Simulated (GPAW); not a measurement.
# Polarising Bi2Te3 quintuple layer monolayer with a field along the normal

The dipole of the cell at several fields, atoms fixed. What does the strongest field give, and what length does the slope stand for?

Set-up. GPAW 26.7.0, plane waves (400 eV), PAW setups, PBE, 9×9 mesh, a dipole layer in the vacuum; geometry relaxed without an applied field with GPAW. The cell's area is 16.93 Å², and e/ε0 = 180.95 V Å.

What came out, but for one run:

```tsv
field (V/Å)	dipole (e Å)
−0.2	−0.1857
−0.1	−0.0929
−0.05	−0.0464
0.05	0.0464
0.1	0.0929
0.2	0.1857
0.3	?
```

To predict: What is the dipole at 0.3 V/Å?

Worked answer. A line through the 6 points has the slope α = 0.929 e Å per V/Å and the intercept p₀ = −0.0000 e Å (r.m.s. residual 3.1e−05). At 0.3 V/Å it gives p = −0.0000 + 0.929 × 0.3 = 0.2786 e Å; the run gives 0.2787 e Å, so the response stays linear to 0.0 % of the induced part. Dividing by ε0 and the area: α/(ε0 A) = 0.929 × 180.95 / 16.93 = 9.92 Å, against 7.56 Å between the outer nuclei. For a gapped layer this length is t(1 − 1/ε), so it fixes ε only once a thickness t is chosen.

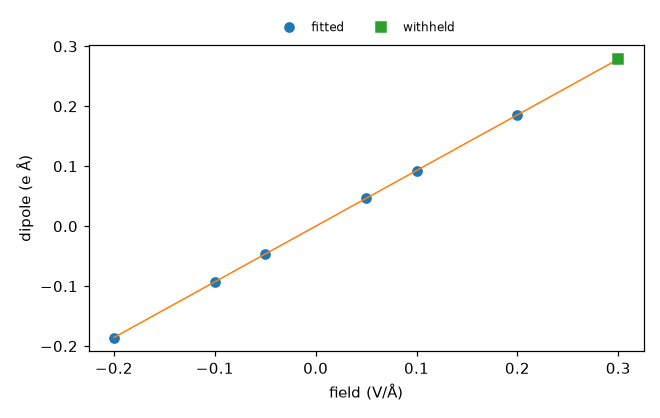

The line and the withheld run.

Caveats: This is the electronic response alone; ions that move would add to it in polar layers. No run was spin-polarised, so magnetic states weren't tested. Spin-orbit coupling is left out, which matters for the heavier atoms here.

Wall times in the study that this comes from, which may hold more runs than are used here (GPAW, PBE, Bi2Te3, 5 atoms, k-mesh 9×9), all on 1 thread of Arm Neoverse V2, shared host:

| run | cutoff | runs | wall time |
| --- | --- | --- | --- |
| relaxation | 600 eV | 1 | 24 min |
| whole script | 400 eV | 8 | 66 s to 4.6 min each |

[Logs are printed without paths, hosts, clocks, repeated set-up lines and the standing remarks that a program may print on its own settings, such as how far it seeks lower states.]
